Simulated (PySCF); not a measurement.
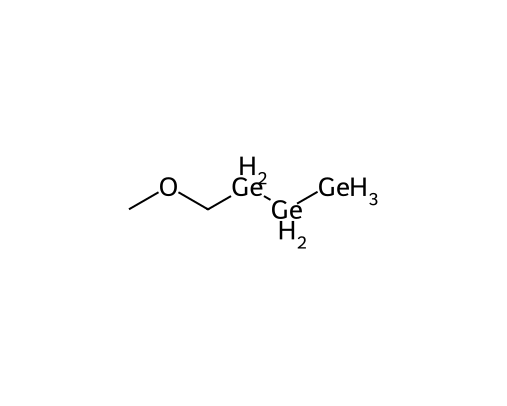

Source: calculation with PySCF.

2D structure.

Give its SMILES.

CO[CH2][GeH2][GeH2][GeH3]

What is the molecular formula?

C2H12Ge3O.

An optimisation with PBE0-D3(BJ)/def2-SVP gave a structure of which point group?

C1. Other conformers may differ.

Time and hardware: the PBE0-D3(BJ)/def2-SVP geometry optimisation behind this took 6.1 min of wall time on one thread of Arm Neoverse N1. Shared host.
